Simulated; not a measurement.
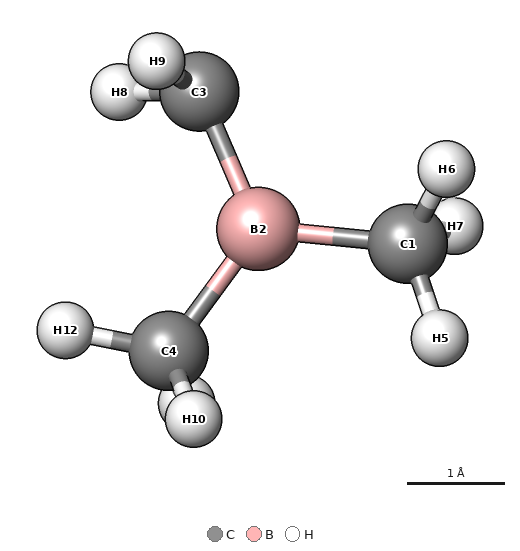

Figure 1. The structure as given in the input (ball-and-stick view, seen at a tilt; atoms are numbered from 1 in the order of the input).

## Geometry relaxation of C3H8B (part 1 of 2)

The run: geometry relaxation of C3H8B, multiplicity 2. Method and program: B3LYP/def2-SVP, UKS.

Figures and captions count atoms from 1; the log counts them from 0 in places.

## Input file
```yaml
crystal:
  periodic: [false, false, false]
  atoms:
    - {symbol: C, position_ang: [-0.854410, 1.203250, -0.526250]}
    - {symbol: B, position_ang: [0.009670, -0.001820, -0.012960]}
    - {symbol: C, position_ang: [1.025940, 0.218020, 1.160910]}
    - {symbol: C, position_ang: [-0.157970, -1.424520, -0.651290]}
    - {symbol: H, position_ang: [-1.389200, 1.030580, -1.462480]}
    - {symbol: H, position_ang: [-0.260570, 2.119020, -0.618160]}
    - {symbol: H, position_ang: [-1.603200, 1.429680, 0.246020]}
    - {symbol: H, position_ang: [1.086650, -0.636310, 1.841660]}
    - {symbol: H, position_ang: [2.022550, 0.291940, 0.699870]}
    - {symbol: H, position_ang: [-0.238440, -1.389520, -1.742070]}
    - {symbol: H, position_ang: [-1.123710, -1.821720, -0.305050]}
    - {symbol: H, position_ang: [0.606590, -2.151600, -0.368790]}
basis:
  gaussian:
    orbitals: def2-SVP
magnetization:
  spin_polarized: true
  initial_magnetization: 1
hamiltonian:
  xc: {name: B3LYP}
relax: {}
```

Hardware: 1 thread of Arm Neoverse V2, 112 GiB of memory available, shared host.

Launched with:
```bash
dft run in.yaml --threads 1 --pin off --max-ram 3480MiB --events-out events.jsonl --progress --plain --runs-dir runs
```

## Output
```
The last accepted step is kept in runs//last_step.txt (removed where the run ends without a failure and the disk answers)
Functional definition: B3LYP
  name "B3LYP"
  parameter a0 = 0.2
  parameter ax = 0.72
  parameter ac = 0.81
  exchange = (1 - a0 - ax)*slater_x + ax*b88_x + a0*exact_x
  correlation = (1 - ac)*vwn_rpa_c + ac*lyp_c
1098 factors; integrals over basis functions are off by at most 3.6e-4 eV
mean field evaluation 1: about -3903.5187 eV, gradient 4.5e1 eV
mean field evaluation 2: about -3901.0100 eV, gradient 4.8e1 eV
mean field evaluation 4: about -3913.6011 eV, gradient 1.7e0 eV
mean field evaluation 8: about -3913.6380 eV, gradient 1.1e-1 eV
mean field evaluation 16: about -3913.6381 eV, gradient 7.6e-5 eV
mean field -3913.63806299 eV, -143.8235460556 hartree, gradient 7.6e-5 eV, S^2 0.752824; 0 other end points of the search recorded, 0 dependent functions left out
the calculation of the forces begins
reference -3913.63828913 eV, -143.8235543662 hartree; 16, 15 occupied and 80, 81 virtual orbitals, 1098 factors
relax step   1: F+E_penalty+E_count = -3913.63806299 eV  Δ(F+E_penalty+E_count) = +0.000e0 eV  max|allowed force component| = 1.490e0 eV/Å  Δτ_max = 0.0000 Å  (28 SCF iters, accepted)
these checks for a lower state are left out or cut short: starts, cluster_reference, orbital_swaps, neighbouring_geometries, increment
1098 factors; integrals over basis functions are off by at most 4.9e-4 eV
mean field -3913.87198304 eV, -143.8321424589 hartree, gradient 1.2e-5 eV, S^2 0.753515; 0 other end points of the search recorded, 0 dependent functions left out
[... from here on the field's lines of each further geometry are left out, up to the last ...]
relax step   2: F+E_penalty+E_count = -3913.87198304 eV  Δ(F+E_penalty+E_count) = -2.339e-1 eV  max|allowed force component| = 1.240e0 eV/Å  Δτ_max = 0.1905 Å  (30 SCF iters, accepted)
relax step   3: F+E_penalty+E_count = -3913.96862529 eV  Δ(F+E_penalty+E_count) = -9.664e-2 eV  max|allowed force component| = 1.309e0 eV/Å  Δτ_max = 0.1949 Å  (29 SCF iters, accepted)
relax step   4: F+E_penalty+E_count = -3914.09871166 eV  Δ(F+E_penalty+E_count) = -1.301e-1 eV  max|allowed force component| = 8.599e-1 eV/Å  Δτ_max = 0.2000 Å  (30 SCF iters, accepted)
relax step   5: F+E_penalty+E_count = -3914.18146650 eV  Δ(F+E_penalty+E_count) = -8.275e-2 eV  max|allowed force component| = 3.608e-1 eV/Å  Δτ_max = 0.2000 Å  (30 SCF iters, accepted)
relax step   6: F+E_penalty+E_count = -3914.22872470 eV  Δ(F+E_penalty+E_count) = -4.726e-2 eV  max|allowed force component| = 2.630e-1 eV/Å  Δτ_max = 0.2000 Å  (30 SCF iters, accepted)
relax step   7: F+E_penalty+E_count = -3914.25043040 eV  Δ(F+E_penalty+E_count) = -2.171e-2 eV  max|allowed force component| = 6.096e-2 eV/Å  Δτ_max = 0.2000 Å  (30 SCF iters, accepted)
relax step   8: F+E_penalty+E_count = -3914.23583232 eV  Δ(F+E_penalty+E_count) = +1.460e-2 eV  max|allowed force component| = 3.159e-1 eV/Å  Δτ_max = 0.1622 Å  (29 SCF iters, rejected (line search))
relax step   9: F+E_penalty+E_count = -3914.25435409 eV  Δ(F+E_penalty+E_count) = -3.924e-3 eV  max|allowed force component| = 2.910e-2 eV/Å  Δτ_max = 0.0811 Å  (29 SCF iters, accepted)
relax step  10: F+E_penalty+E_count = -3914.25572700 eV  Δ(F+E_penalty+E_count) = -1.373e-3 eV  max|allowed force component| = 1.359e-1 eV/Å  Δτ_max = 0.1000 Å  (29 SCF iters, accepted)
relax step  11: F+E_penalty+E_count = -3914.25636602 eV  Δ(F+E_penalty+E_count) = -6.390e-4 eV  max|allowed force component| = 6.924e-2 eV/Å  Δτ_max = 0.0256 Å  (31 SCF iters, accepted)
relax step  12: F+E_penalty+E_count = -3914.25629803 eV  Δ(F+E_penalty+E_count) = +6.799e-5 eV  max|allowed force component| = 4.798e-2 eV/Å  Δτ_max = 0.0097 Å  (24 SCF iters, rejected (line search))
relax step  13: F+E_penalty+E_count = -3914.25677421 eV  Δ(F+E_penalty+E_count) = -4.082e-4 eV  max|allowed force component| = 4.401e-2 eV/Å  Δτ_max = 0.0046 Å  (25 SCF iters, accepted)
relax step  14: F+E_penalty+E_count = -3914.25753341 eV  Δ(F+E_penalty+E_count) = -7.592e-4 eV  max|allowed force component| = 4.776e-3 eV/Å  Δτ_max = 0.0400 Å  (30 SCF iters, accepted)
relax step  15: F+E_penalty+E_count = -3914.25530532 eV  Δ(F+E_penalty+E_count) = +2.228e-3 eV  max|allowed force component| = 2.677e-1 eV/Å  Δτ_max = 0.1221 Å  (28 SCF iters, rejected (line search))
relax step  16: F+E_penalty+E_count = -3914.25812877 eV  Δ(F+E_penalty+E_count) = -5.954e-4 eV  max|allowed force component| = 4.248e-2 eV/Å  Δτ_max = 0.0550 Å  (29 SCF iters, accepted)
relax step  17: F+E_penalty+E_count = -3914.25820094 eV  Δ(F+E_penalty+E_count) = -7.217e-5 eV  max|allowed force component| = 9.558e-2 eV/Å  Δτ_max = 0.0478 Å  (30 SCF iters, accepted)
relax step  18: F+E_penalty+E_count = -3914.25849777 eV  Δ(F+E_penalty+E_count) = -2.968e-4 eV  max|allowed force component| = 5.387e-2 eV/Å  Δτ_max = 0.0046 Å  (25 SCF iters, accepted)
relax step  19: F+E_penalty+E_count = -3914.25874646 eV  Δ(F+E_penalty+E_count) = -2.487e-4 eV  max|allowed force component| = 1.590e-3 eV/Å  Δτ_max = 0.0161 Å  (25 SCF iters, accepted)
relax step  20: F+E_penalty+E_count = -3914.25876607 eV  Δ(F+E_penalty+E_count) = -1.961e-5 eV  max|allowed force component| = 5.866e-2 eV/Å  Δτ_max = 0.0488 Å  (29 SCF iters, accepted)
relax step  21: F+E_penalty+E_count = -3914.25896016 eV  Δ(F+E_penalty+E_count) = -1.941e-4 eV  max|allowed force component| = 1.617e-2 eV/Å  Δτ_max = 0.0067 Å  (25 SCF iters, accepted)
relax step  22: F+E_penalty+E_count = -3914.25900425 eV  Δ(F+E_penalty+E_count) = -4.409e-5 eV  max|allowed force component| = 5.764e-4 eV/Å  Δτ_max = 0.0057 Å  (25 SCF iters, accepted)
the calculation of the forces begins
reference -3914.25924910 eV, -143.8463742240 hartree; 16, 15 occupied and 80, 81 virtual orbitals, 1098 factors
relax step  23: F+E_penalty+E_count = -3914.25902182 eV  Δ(F+E_penalty+E_count) = -1.757e-5 eV  max|allowed force component| = 2.845e-3 eV/Å  Δτ_max = 0.0132 Å  (24 SCF iters, accepted)
```

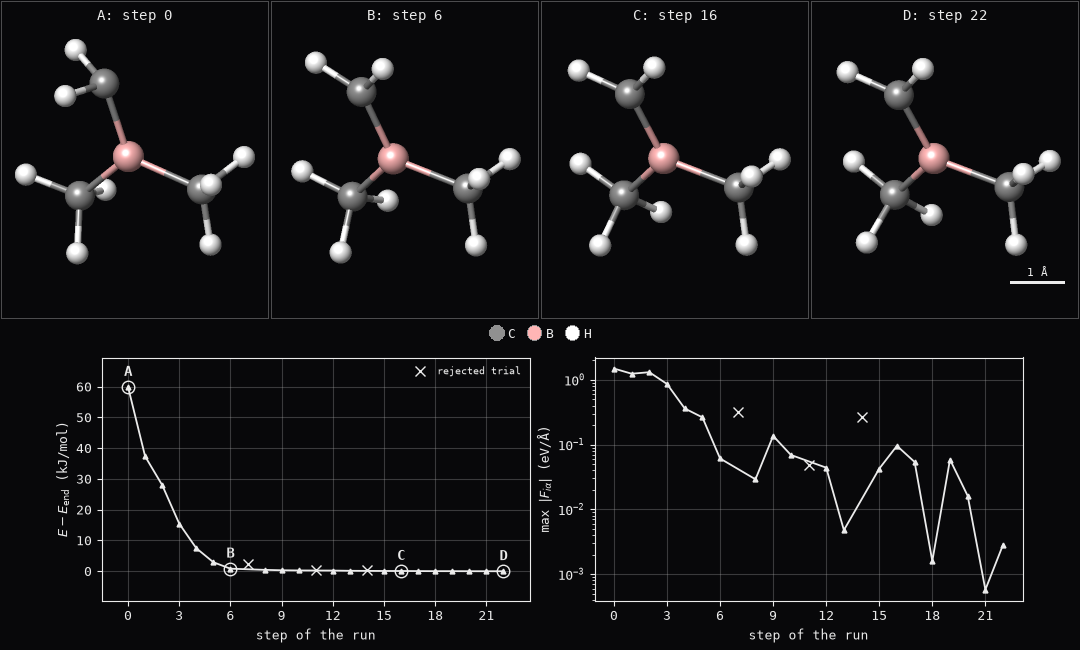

Figure 2. Frames of the relaxation (ball-and-stick view, seen at a tilt) above the curves, on which the letters mark them (the first geometry is step 0 here and step 1 in the log).

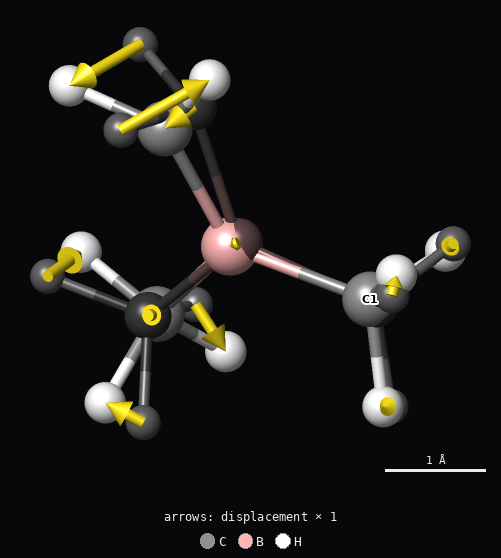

Figure 3. Start (faint) and end (solid) with the displacements as yellow arrows, at true length (ball-and-stick view, seen at a tilt). The two geometries are laid on each other by the best rigid fit. The atom that moves furthest after the best rigid fit is H9 (1.05 Å). Largest moves by element: H 1.05 Å, C 0.38 Å, B 0.09 Å. Distances before and after: B2–C3 1.568 → 1.548 Å, C4–H10 1.094 → 1.110 Å, B2–C4 1.568 → 1.581 Å, C1–H5 1.092 → 1.103 Å. Among the angles that change: B2–C3–H9 106.4° → 123.1°, B2–C3–H8 113.1° → 123.1°, H8–C3–H9 105.2° → 113.7°. Over 22 geometry steps the energy falls by 59.9 kJ/mol. The largest force component goes from 1.5 to 0.0028 eV/Å. The line search rejected the trial steps at points 7, 11, 14 (counted from 0) and went back. (Atoms are counted from 1 in the order of the input.)

```
1098 factors; integrals over basis functions are off by at most 7.7e-4 eV
mean field -3914.25902182 eV, -143.8463658718 hartree, gradient 1.9e-5 eV, S^2 0.752400; 1 other end points of the search recorded, 0 dependent functions left out
the calculation of the forces begins
reference -3914.25924910 eV, -143.8463742240 hartree; 16, 15 occupied and 80, 81 virtual orbitals, 1098 factors
Total energy: -3914.25924910 eV, -143.8463742240 hartree
Atom 0 at    -0.788645     1.189389    -0.496642 Å, force    -0.000845     0.000617    -0.000157 eV/Å
Atom 1 at     0.044761    -0.079303    -0.054028 Å, force    -0.002250     0.000557     0.001867 eV/Å
Atom 2 at     1.257579     0.082929     0.894890 Å, force     0.002845     0.000059     0.001757 eV/Å
Atom 3 at    -0.363339    -1.513155    -0.580478 Å, force     0.000444    -0.001615    -0.002084 eV/Å
Atom 4 at    -1.216042     1.098165    -1.509617 Å, force     0.000824     0.000851     0.001282 eV/Å
Atom 5 at    -0.247513     2.146382    -0.418884 Å, force    -0.001340    -0.001675    -0.000111 eV/Å
Atom 6 at    -1.659491     1.263882     0.187054 Å, force     0.001982    -0.000420    -0.001980 eV/Å
Atom 7 at     1.851340    -0.765227     1.259934 Å, force    -0.000825     0.001730    -0.000873 eV/Å
Atom 8 at     1.603562     1.056651     1.265508 Å, force    -0.000458    -0.001652    -0.000782 eV/Å
Atom 9 at     0.085138    -1.632556    -1.588351 Å, force    -0.001206    -0.000320     0.001815 eV/Å
Atom 10 at    -1.450835    -1.627579    -0.727777 Å, force     0.001477     0.000210     0.000336 eV/Å
Atom 11 at     0.007387    -2.352577     0.029801 Å, force    -0.000649     0.001659    -0.001071 eV/Å
Dipole moment:     0.064783     0.009265     0.051381 e Å
```

## Trajectory as extended XYZ (Å, eV, eV/Å), 18 of the 23 frames kept, from step=1 to step=23
```
12
Properties=species:S:1:pos:R:3:forces:R:3 step=1 energy=-3913.63806
C    -0.8544    1.2032   -0.5262   -0.0069  -0.0507  -0.1159
B     0.0097   -0.0018   -0.0130   -0.1028   0.8735   0.5038
C     1.0259    0.2180    1.1609   -0.1046  -1.4901  -1.2695
C    -0.1580   -1.4245   -0.6513    0.1283  -0.1445   0.1160
H    -1.3892    1.0306   -1.4625   -0.1658  -0.0455  -0.2870
H    -0.2606    2.1190   -0.6182    0.1658   0.2437  -0.0125
H    -1.6032    1.4297    0.2460   -0.1792   0.0510   0.2134
H     1.0866   -0.6363    1.8417   -0.0562   0.1445   0.7785
H     2.0225    0.2919    0.6999    0.3635   0.6608   0.1881
H    -0.2384   -1.3895   -1.7421    0.0154   0.0719  -0.2977
H    -1.1237   -1.8217   -0.3050   -0.2554  -0.0701   0.1308
H     0.6066   -2.1516   -0.3688    0.1978  -0.2444   0.0521
12
Properties=species:S:1:pos:R:3:forces:R:3 step=2 energy=-3913.87198
C    -0.8614    1.2088   -0.5402    0.0878   0.0207   0.0611
B    -0.0094   -0.0165   -0.0311    0.3501   0.0514   0.3496
C     1.0455    0.1120    1.1145    1.2404  -0.2928  -0.4038
C    -0.1819   -1.4479   -0.6684   -0.1804  -0.1316  -0.0238
H    -1.4080    1.0495   -1.4802   -0.0152  -0.0433  -0.0608
H    -0.2497    2.1211   -0.6270    0.0387   0.0689  -0.0102
H    -1.6041    1.4415    0.2449   -0.0567   0.0182   0.0454
H     1.1445   -0.6321    1.9417   -0.1831   0.4252  -0.3624
H     2.0865    0.4530    0.7790   -1.1928  -0.0342   0.4943
H    -0.2591   -1.3992   -1.7653   -0.0189  -0.0044  -0.0989
H    -1.1581   -1.8329   -0.3175   -0.1049  -0.0674  -0.0046
H     0.5790   -2.1902   -0.3893    0.0350  -0.0107   0.0141
12
Properties=species:S:1:pos:R:3:forces:R:3 step=4 energy=-3914.09871
C    -0.8032    1.1972   -0.5379    0.0466   0.0010   0.0800
B     0.0345   -0.0534   -0.0400   -0.1757  -0.0353  -0.1954
C     1.1061    0.0776    1.0461    0.8599   0.2783  -0.1091
C    -0.2480   -1.4889   -0.6541   -0.1748  -0.0001   0.0095
H    -1.3092    1.0629   -1.5083    0.0395  -0.0121   0.0263
H    -0.2191    2.1333   -0.5555   -0.0012  -0.0092  -0.0114
H    -1.5968    1.3639    0.2200    0.0091   0.0078  -0.0502
H     1.2719   -0.6897    1.8153    0.0279   0.0408  -0.0187
H     1.9638    0.7890    0.9358   -0.6465  -0.2301   0.2629
H    -0.2911   -1.4297   -1.7567    0.0064  -0.0316   0.0236
H    -1.2565   -1.8256   -0.3374    0.0195   0.0124  -0.0226
H     0.4716   -2.2696   -0.3659   -0.0108  -0.0220   0.0051
12
Properties=species:S:1:pos:R:3:forces:R:3 step=5 energy=-3914.18147
C    -0.7870    1.1923   -0.5372    0.0548  -0.0660   0.1045
B     0.0444   -0.0700   -0.0510   -0.0013   0.0412  -0.0571
C     1.1467    0.0749    1.0164    0.3575   0.1944  -0.1349
C    -0.2777   -1.5039   -0.6459   -0.0520   0.0270  -0.0070
H    -1.2889    1.0663   -1.5108    0.0179  -0.0093   0.0269
H    -0.2067    2.1302   -0.5448    0.0254  -0.0116  -0.0137
H    -1.5841    1.3496    0.2186   -0.0215   0.0094  -0.0534
H     1.3891   -0.7276    1.7262    0.0383   0.0241  -0.0160
H     1.8603    0.9240    1.0411   -0.3608  -0.1882   0.1250
H    -0.2590   -1.4597   -1.7503   -0.0458  -0.0168   0.0104
H    -1.3103   -1.7976   -0.3745   -0.0236   0.0106  -0.0403
H     0.3972   -2.3114   -0.3263    0.0112  -0.0147   0.0558
```

Time and hardware: the run behind this (12 atoms in its input) took 2.2 min of wall time on one thread of Arm Neoverse V2. The machine was shared, and the program was a development build.
